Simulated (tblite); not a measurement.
# Frequency calculation, with input and output: SiH3

- system: SiH3 (silyl radical), multiplicity 2, SMILES [SiH3]
- method: GFN2-xTB harmonic vibrations, gas phase (tblite 0.8.0)

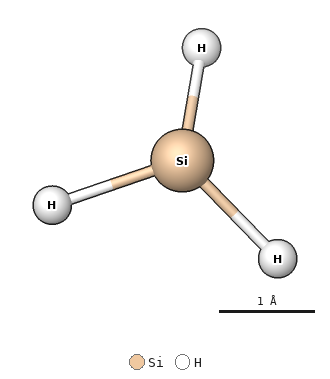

*The input geometry (ball-and-stick view, seen at a tilt).*

### The input
```
{"job": {"kind": "ir", "xc": "GFN2-xTB", "basis": "xTB"}, "charge": 0, "multiplicity": 2}
Si     0.001012     0.002982     0.226507
H     -0.559510     1.298392    -0.101173
H      1.410797    -0.155367    -0.068814
H     -0.831831    -1.136462    -0.102228
```

The first line tells a small driver script what to run in tblite; the rest is the geometry in Å.

Run on 1 CPU thread, shared host.

Command:
```bash
OMP_NUM_THREADS=1 python <driver script> task.json out
```

### What the program printed
```
mode    cm-1     km/mol
  1     490.9     32.05
  2     764.5    212.14
  3     765.7    212.06
  4    2359.5      3.99
  5    2389.3    491.91
  6    2390.2    491.94
ZPE 54.790  H(298)-E 65.780  G(298)-E 0.462 kJ/mol  S 219.08 J/(mol K)
```

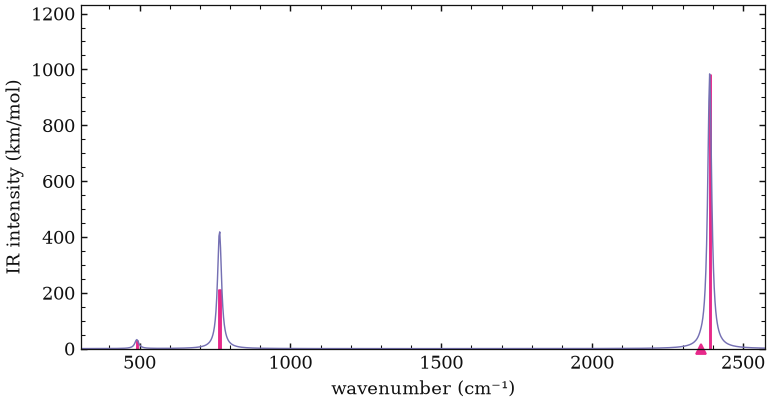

*Harmonic infrared spectrum, unscaled: sticks (degenerate modes added up, dark ones marked on the axis) with a Lorentzian envelope of 16 cm⁻¹ full width, scaled to the tallest stick.*

6 modes from 491 to 2390 cm⁻¹, none imaginary. The strongest line is at 2390 cm⁻¹ (984 km/mol). All modes, in cm⁻¹ (km/mol): 491 (32), 764 (212), 766 (212), 2360 (4.0), 2389 (492), 2390 (492).

### Results in brief

```tsv
quantity	value
outcome	converged
total energy	−86.8122 eV
zero-point energy	13.0950 kcal/mol
peak memory	0.19 GiB
```

The GFN2-xTB harmonic vibrations run behind this (4 atoms in its input) needed 0.05 s on one thread of Arm Neoverse V2. The machine was shared, so the time is rough.
